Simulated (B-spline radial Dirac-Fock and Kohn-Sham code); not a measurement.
Neutral curium. Method: a Dirac–Hartree–Slater potential; 1 + βP₂(cos θ) + (δ + γ cos²θ) sin θ cos φ with E1 and E1–E2 terms (computed with a radial B-spline solver). Open shells are averaged over j.

What should this plot look like? Angular distribution of photoelectrons from N5 (4d5/2) in the plane of the polarisation E (up) and the photon direction k (right), relative to an isotropic one.

At 1.49 keV, β = 0.761, γ = 0.230 and δ = 0.067. At 10.8 keV, β = 1.233, γ = 1.215 and δ = 0.137. At 10.8 keV the emission 45° forward of E is 2.3 times that 45° backward, and the lobe peaks 17° from E towards k.

The result:

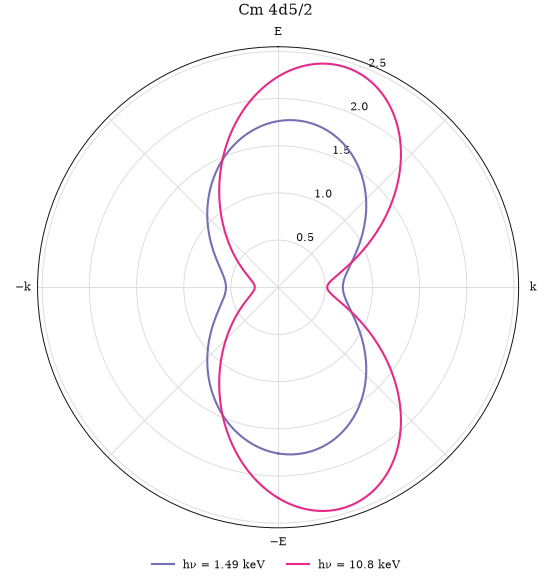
